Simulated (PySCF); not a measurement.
**NMR shielding calculation, with input and output: CH10BNOSi2**

System: CH10BNOSi2, SMILES NB(C[SiH3])O[SiH3].
Method: GIAO PBE0/pcSseg-1 NMR shielding, non-relativistic, gas phase (PySCF 2.14.0).

The run did not end well. The geometry comes from this level: GFN2-xTB.

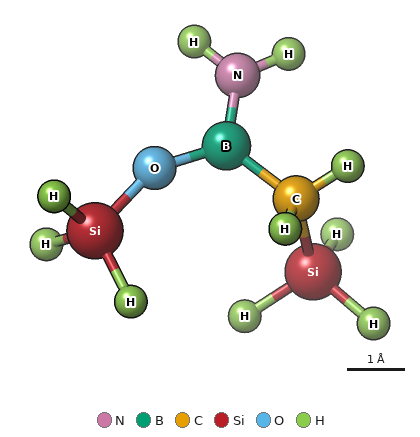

Fig. 1: The input geometry (ball-and-stick view, seen at a tilt).

## Input
```
{"job": {"kind": "nmr", "xc": "PBE0", "basis": "pcSseg-1", "pop": false, "scf": {"max_cycle": 3}}, "charge": 0, "multiplicity": 1}
N      0.337425     2.234400     0.100638
B      0.388736     0.862048    -0.168347
C     -0.692429     0.176317    -1.103305
Si    -2.092856    -0.598892    -0.083967
O      1.363172     0.140082     0.423378
Si     2.048876    -1.266267     0.759082
H     -0.349373     2.857213    -0.283040
H      0.990487     2.688352     0.715264
H     -1.122493     0.889107    -1.806731
H     -0.227915    -0.613189    -1.694275
H     -2.858251     0.449511     0.603265
H     -1.574242    -1.539321     0.913074
H     -3.001663    -1.322064    -0.984304
H      1.361448    -2.406502     0.141651
H      2.008263    -1.379148     2.218285
H      3.413216    -1.162702     0.237921
```

The first line tells a small driver script what to run in PySCF; the rest is the geometry in Å.

Machine: 1 CPU thread, shared host.

Command:
```bash
OMP_NUM_THREADS=1 python <driver script> task.json out
```

## Log
```
final grid: 122192 points
cycle   1  E = -777.4197958704  dE =  4.687e-01  |g| = 8.023e-01  |ddm| = 3.448e+00
cycle   2  E = -777.2644765025  dE =  1.553e-01  |g| = 1.200e+00  |ddm| = 1.540e+00
cycle   3  E = -777.5410498072  dE = -2.766e-01  |g| = 1.210e-01  |ddm| = 1.072e+00
SCF not converged, last energy = -777.5410498072
```

## Outcome

| quantity | value |
| --- | --- |
| outcome | not converged |
| total energy | −777.541050 hartree |
| HOMO | −7.62 eV |
| LUMO | 0.42 eV |
| dipole moment | 1.21 D |
| wall time | 4.1 s |
| peak memory | 0.7 GiB |

## What went wrong

Some settings of this run were drawn to be unusual or wrong. The run did not converge. At least one of its steps failed, so the values that rest on that step are not results.

Hardware used: one thread of Arm Neoverse V1. The machine was shared with other jobs.
